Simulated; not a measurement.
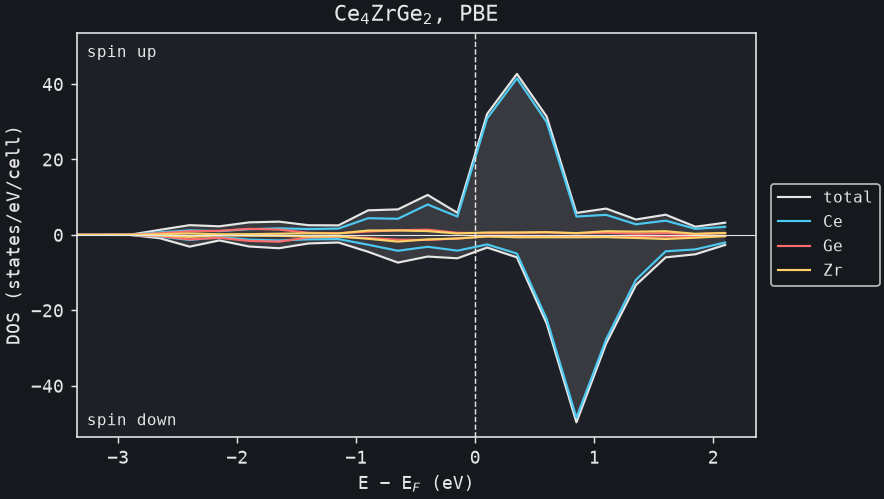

Describe the figure.

Density of states of Ce$_{4}$ZrGe$_{2}$, space group R-3m, 7 atoms in the cell. Level of theory: DFT with PBE, PAW plane waves, spin-polarised, 5×5×5 k mesh, 420 eV cutoff, Fermi-Dirac smearing of 0.1 eV. Energies are counted from the Fermi level. The partial curves are projected on Löwdin-orthogonalised atomic shells. Spin-down states are drawn negative.

It is a metal. The density of states at the Fermi level isn't well fixed here: it changes fast, and within 0.3 eV it runs from 12 to 46 per eV and cell. The two spin channels differ: the cell has a net moment of 4.2 μB, with spin up in the majority.

The run may have settled in a state above the lowest, so this need not be the ground state. The structure was built from a prototype or by substitution, so it need not be a known phase. The cell is at −9 GPa in this functional.

The run behind this (7 atoms in its input) took 2.3 min of wall time on one thread (processor not recorded). The program was a development build.
